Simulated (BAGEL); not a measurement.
# GaNH5F (SMILES [NH3+][GaH2-][F]) at HF/6-31G(d) (density fitting with qzvpp-jkfit, spherical functions)

What is the vertical singlet–triplet gap of GaNH5F at HF/6-31G* (density fitting with qzvpp-jkfit, spherical functions)? 

Program for the calculation: BAGEL 1.2.2.

2 further runs of the same task are left out: 2 set aside as unsound or not needed.

**1. The structure to begin with**

The species is GaNH5F (8 atoms), meant as a singlet with charge 0. As SMILES, `[NH3+][GaH2-][F]`. The shape comes from GFN2-xTB, which is rough for such elements, and wasn't checked as a minimum.

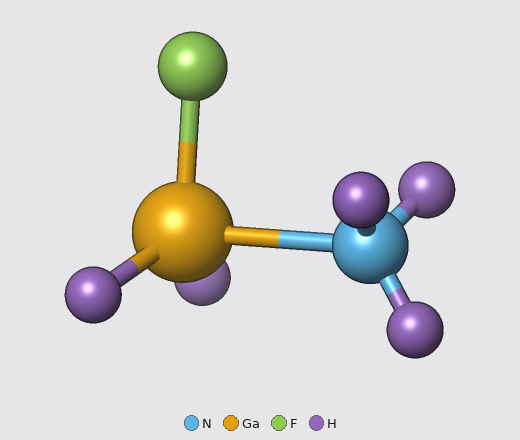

The structure, seen from a chosen angle (nitrogen blue, gallium amber, fluorine green, hydrogen purple).

**2. A single-point energy at HF/6-31G(d) (density fitting with qzvpp-jkfit, spherical functions)**

The input, input.json:

```json
{ "bagel": [

{
  "title": "molecule",
  "basis": "6-31gs.json",
  "df_basis": "qzvpp-jkfit",
  "angstrom": true,
  "geometry": [
    { "atom": "N", "xyz": [   -0.659650,    0.738460,   -0.351930 ] },
    { "atom": "Ga", "xyz": [    0.608300,   -0.925550,    0.251550 ] },
    { "atom": "F", "xyz": [    1.456160,    0.176570,    1.319520 ] },
    { "atom": "H", "xyz": [   -1.408330,    0.643960,   -1.033660 ] },
    { "atom": "H", "xyz": [   -0.006470,    1.449760,   -0.682010 ] },
    { "atom": "H", "xyz": [   -1.056700,    1.086220,    0.521440 ] },
    { "atom": "H", "xyz": [    1.403030,   -1.283510,   -1.012480 ] },
    { "atom": "H", "xyz": [   -0.336340,   -1.885920,    0.987550 ] }
  ]
},
{ "title": "hf", "charge": 0 },
{ "title": "print", "file": "orbitals.molden", "orbitals": true }

]}
```

The basis set 6-31G* is read from a file made from the Basis Set Exchange's data (not shown).

On the command line:

```sh
$ BAGEL_NUM_THREADS=1 BAGEL input.json > input.out
```

The program printed:

```text
* using 1 threads per process

  ===============================================================
  ===============================================================

  *** Geometry ***

  { "atom" : "N", "xyz" : [     -1.246558,      1.395487,     -0.665051 ] },
  { "atom" : "Ga", "xyz" : [      1.149520,     -1.749036,      0.475361 ] },
  { "atom" : "F", "xyz" : [      2.751744,      0.333669,      2.493531 ] },
  { "atom" : "H", "xyz" : [     -2.661358,      1.216908,     -1.953334 ] },
  { "atom" : "H", "xyz" : [     -0.012227,      2.739649,     -1.288812 ] },
  { "atom" : "H", "xyz" : [     -1.996874,      2.052658,      0.985379 ] },
  { "atom" : "H", "xyz" : [      2.651342,     -2.425482,     -1.913310 ] },
  { "atom" : "H", "xyz" : [     -0.635590,     -3.563872,      1.866199 ] },

  Number of auxiliary basis functions:      510

  Since a DF basis is specified, we compute 2- and 3-index integrals:
    o Being stored without compression. Storage requirement is 0.020 GB

  Number of basis functions:       70
  Number of electrons      :       52

    * METHOD: MOLECULE                             0.24

  *** RHF ***

  === Nuclear Repulsion ===
   212.2997628272

      * DIIS with orbital gradients will be used.

  === RHF iteration (6-31gs.json) ===
      0      -2079.58511332          0.02398458           0.07
      1      -2079.72960448          0.01493904           0.07
      2      -2079.80679321          0.00156325           0.06
      3      -2079.80787787          0.00065570           0.07
      4      -2079.80801990          0.00007331           0.06
      5      -2079.80802356          0.00002497           0.07
      6      -2079.80802391          0.00001252           0.07
      7      -2079.80802401          0.00000201           0.06
      8      -2079.80802401          0.00000054           0.07
      9      -2079.80802401          0.00000019           0.07
     10      -2079.80802401          0.00000005           0.06
     11      -2079.80802401          0.00000002           0.07
     12      -2079.80802401          0.00000001           0.06
    * SCF iteration converged.

    * Permanent dipole moment:
           (    1.580661,    -1.033362,     1.062328) a.u.

    * METHOD: HF                                   1.05

    * METHOD: PRINT                                0.01

  ===============================================================
```

It took 1.5 s on 1 thread of Arm Neoverse V2, shared host; peak memory 0.11 GiB.

**3. The triplet at the same level**

The input, job.json:

```json
{ "bagel": [

{
  "title": "molecule",
  "basis": "6-31gs.json",
  "df_basis": "qzvpp-jkfit",
  "angstrom": true,
  "geometry": [
    { "atom": "N", "xyz": [      -0.659650,       0.738460,      -0.351930 ] },
    { "atom": "Ga", "xyz": [       0.608300,      -0.925550,       0.251550 ] },
    { "atom": "F", "xyz": [       1.456160,       0.176570,       1.319520 ] },
    { "atom": "H", "xyz": [      -1.408330,       0.643960,      -1.033660 ] },
    { "atom": "H", "xyz": [      -0.006470,       1.449760,      -0.682010 ] },
    { "atom": "H", "xyz": [      -1.056700,       1.086220,       0.521440 ] },
    { "atom": "H", "xyz": [       1.403030,      -1.283510,      -1.012480 ] },
    { "atom": "H", "xyz": [      -0.336340,      -1.885920,       0.987550 ] }
  ]
},

{ "title": "uhf", "nopen": 2 },

{ "title": "print", "file": "orbitals.molden", "orbitals": true }

]}
```

The basis set 6-31G* is read from a file made from the Basis Set Exchange's data (not shown).

On the command line:

```sh
$ BAGEL_NUM_THREADS=1 BAGEL job.json > job.out
```

The program printed:

```text
* using 1 threads per process

  ===============================================================
  ===============================================================

  *** Geometry ***

  { "atom" : "N", "xyz" : [     -1.246558,      1.395487,     -0.665051 ] },
  { "atom" : "Ga", "xyz" : [      1.149520,     -1.749036,      0.475361 ] },
  { "atom" : "F", "xyz" : [      2.751744,      0.333669,      2.493531 ] },
  { "atom" : "H", "xyz" : [     -2.661358,      1.216908,     -1.953334 ] },
  { "atom" : "H", "xyz" : [     -0.012227,      2.739649,     -1.288812 ] },
  { "atom" : "H", "xyz" : [     -1.996874,      2.052658,      0.985379 ] },
  { "atom" : "H", "xyz" : [      2.651342,     -2.425482,     -1.913310 ] },
  { "atom" : "H", "xyz" : [     -0.635590,     -3.563872,      1.866199 ] },

  Number of auxiliary basis functions:      510

  Since a DF basis is specified, we compute 2- and 3-index integrals:
    o Being stored without compression. Storage requirement is 0.020 GB

  Number of basis functions:       70
  Number of electrons      :       52

    * METHOD: MOLECULE                             0.24

  *** Open-shell HF ***

  === Nuclear Repulsion ===
   212.2997628272

      * DIIS with orbital gradients will be used.

  === UHF iteration (6-31gs.json) ===
      0      -2079.19030004          0.05221871           0.13
      1      -2079.36919125          0.04036110           0.13
      2      -2079.45671851          0.02752833           0.13
      3      -2079.52799616          0.00203880           0.13
      4      -2079.53237016          0.00149359           0.13
      5      -2079.53489530          0.00090811           0.13
      6      -2079.53727915          0.00050888           0.13
      7      -2079.53833398          0.00030858           0.14
      8      -2079.53875448          0.00017070           0.14
      9      -2079.53887081          0.00010636           0.13
[... 32 lines of this table left out ...]
     42      -2079.53891348          0.00000002           0.13
     43      -2079.53891348          0.00000002           0.13
     44      -2079.53891348          0.00000001           0.13
     45      -2079.53891348          0.00000001           0.13
    * SCF iteration converged.

    * S^2 (UHF) is 2.0447

    * Permanent dipole moment:
           (    1.461101,    -0.786999,     1.067713) a.u.

    * METHOD: UHF                                  6.15

    * METHOD: PRINT                                0.01

  ===============================================================
```

Run time: 6.6 s. Hardware: 1 thread of Arm Neoverse V2, shared host; peak memory 0.11 GiB.

**4. Outcome**

At HF/6-31G* (density fitting with qzvpp-jkfit, spherical functions):

```
                                        quantity           value
                           singlet: total energy  -2079.80802 Eh
                          singlet: dipole moment          5.51 D
                            singlet: HOMO energy       -10.94 eV
                            singlet: LUMO energy         2.83 eV
                          singlet: HOMO–LUMO gap        13.77 eV
                           triplet: total energy  -2079.53891 Eh
                          triplet: dipole moment          5.02 D
                                   triplet: ⟨S²⟩           2.045
vertical energy of the triplet above the singlet        7.323 eV
```

In words: At this shape the triplet lies 7.32 eV (169 kcal/mol) above the singlet.
